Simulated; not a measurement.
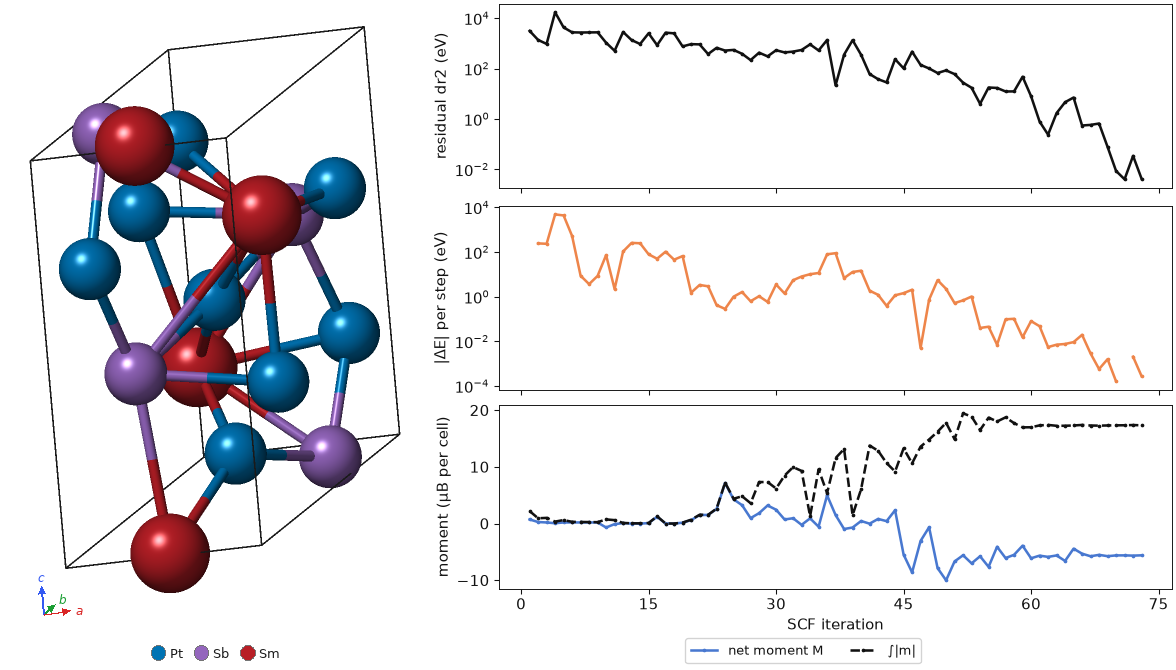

Beside the plot: the structure.

The plot shows the SCF iterations of a calculation: density residual dr2, step-to-step change of the Harris–Foulkes energy, magnetic moments. Energy differences below 3 × 10⁻⁶ eV aren't drawn. dr2 is the charge part; the magnetisation has a residual of its own.

Program: an electronic-structure code.

```
crystal:
  lattice:
    - [0.0616, 4.316577, -0.079608]
    - [8.314989, -2.040058, 0.004912]
    - [-1.704211, 2.283191, -8.116261]
  atoms:
    - { symbol: Pt, position: [0.997563, 0.710146, 0.68304] }
    - { symbol: Pt, position: [0.949473, 0.276382, 0.329024] }
    - { symbol: Sb, position: [0.152701, 0.307486, 0.972623] }
    - { symbol: Sb, position: [0.884842, 0.671565, 0.040674] }
    - { symbol: Pt, position: [0.318058, 0.581005, 0.870842] }
    - { symbol: Pt, position: [0.625517, 0.380082, 0.142527] }
    - { symbol: Sm, position: [0.24231, 0.6864, 0.29219], spin: 5.0 }
    - { symbol: Sm, position: [0.857488, 0.387135, 0.712789], spin: 5.0 }
    - { symbol: Pt, position: [0.503278, 0.490859, 0.496826] }
    - { symbol: Sm, position: [0.525214, 0.011598, 0.003685], spin: -5.0 }
    - { symbol: Sb, position: [0.325499, 0.15322, 0.41691] }
    - { symbol: Sb, position: [0.654949, 0.865503, 0.595109] }
    - { symbol: Pt, position: [0.195965, 0.077047, 0.70218] }
    - { symbol: Pt, position: [0.847282, 0.920831, 0.278791] }
magnetization:
  spin_polarized: true
hamiltonian:
  xc: lda
  pseudopotentials: { kind: paw }
basis:
  ecutwfc: 420
kpoints:
  mp_grid: { grid: [4, 2, 2] }
scf:
  occupations: { method: gaussian, width: 0.05 }
  lower_state_search: "off"
output:
  forces: true
  stress: true
  write_density: true
  write_potential: true
  elf: true
  volumetric_format: npy
```

Run as:
```bash
dft run input.yaml --threads 2 --pin off --max-ram 5120MiB --backend cpu --events-out ev --progress --plain --runs-dir out
```

> Was self-consistency reached?

It did not finish: the time limit cut it off after 73 iterations. The residual first shoots up to about 1.7 × 10⁴ at step 4. It then comes down slowly and unevenly, and has reached only 4 × 10⁻³ when the run stops. After iteration 71 the program gave up density mixing and went on by direct minimisation of the free energy. The program keeps the magnetisation out of the quasi-Newton mixer until iteration 12 and then restarts the mixer with it. From the first spectrum the program read the system as a metal and chose the Kerker preconditioner.

> What happens to the magnetisation?

The net moment goes from 0.7 to −5.6 μB per cell, with excursions between −10.0 and 7.2 on the way, though in an unconverged run this needn't be final.

Timing: the run behind this (14 atoms in its input) was stopped at its time limit after 12 min of wall time on 2 threads of Arm Neoverse V1, with a peak memory of 2.8 GiB. The host was shared, and the program was a development build.
